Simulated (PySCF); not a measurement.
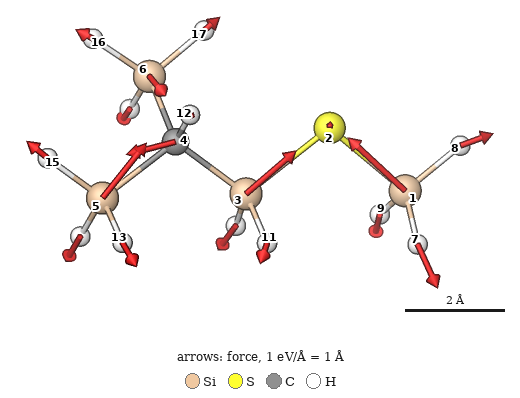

Starting geometry of CH$_{12}$SSi$_{4}$ with the computed forces as red arrows. Style: ball-and-stick. Shown at a tilt.

The start comes from GFN2-xTB. Its atoms were then displaced at random by about 0.01 Å.

These are results of PySCF, PBE0-D3(BJ)/def2-SVP geometry optimisation, gas phase, not measurements. 

Is this structure relaxed? If not, where do the atoms go?

It isn't relaxed: the largest force vector, on a Si atom, is 1.66 eV/Å. The final displacements have little in common with the starting forces (cosine between the two patterns 0.01). The largest move after the best rigid fit is that of an H atom, 1.00 Å. By element the largest moves are H 1.00 Å, Si 0.55 Å, S 0.22 Å, C 0.18 Å. Among the contacts that change: H–Si 1.438 → 1.494 Å, C–Si 1.938 → 1.889 Å, H–Si 1.456 → 1.497 Å, C–Si 1.852 → 1.871 Å. Bond angles that change, for instance: Si–S–Si 103.4° → 97.9°, S–Si–H 105.4° → 110.1°, H–Si–H 114.4° → 109.8°. Among other motions, groups turn about S–Si by about 25°. The energy falls by 27.8 kJ/mol in 22 geometry steps. Cost: 5.6 min on 1 thread of Arm Neoverse V1, with other jobs on the host.
